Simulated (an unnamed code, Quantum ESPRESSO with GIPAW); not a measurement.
# The ²⁹Si spectrum of amorphous B₂Si₁₂O₂₇

Amorphous boron-doped silica of composition B₂Si₁₂O₂₇, as a cell of 41 atoms that classical molecular dynamics quenched from the melt and PBE relaxed. GIPAW shieldings (PBE, Quantum ESPRESSO) of its 12 Si atoms became shifts by a line fitted to 11 measured values of crystals (zero: tetramethylsilane), with a scatter of 1.4 ppm. The spectrum is drawn for fast spinning at 18.8 T, each atom's line broadened by 4 ppm.

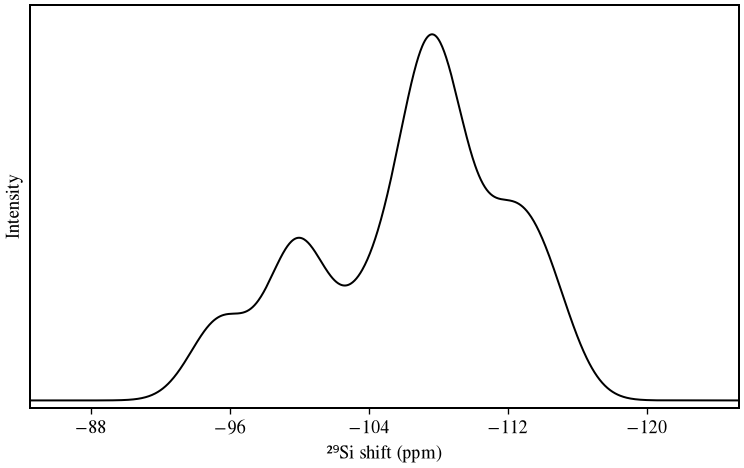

The isotropic shifts run from −95.4 to −114.4 ppm. Each atom has its own shift. A real glass has so many that they merge into a smooth band; with 12 atoms single humps mean little.

Values given without a source come from calculations.

Measured cost of this study's runs, whether or not they are used above (PBE, Si12B2O27, 41 atoms), on shared hosts:

| program | run | k-mesh | cutoff | hardware | wall time |
| --- | --- | --- | --- | --- | --- |
| unnamed code | cell relaxation | 2×2×2 | 420 eV | 4 threads of Arm Neoverse V2 | 2 min |
| unnamed code | SCF and fields at the nuclei | 2×2×2 | 420 eV | 4 threads of Arm Neoverse V2 | 20 s |

Each time is that of one step. Some steps read the files of earlier runs, which need not all be listed here.

[This study's Quantum ESPRESSO runs used a patched development version (8.0dev).]
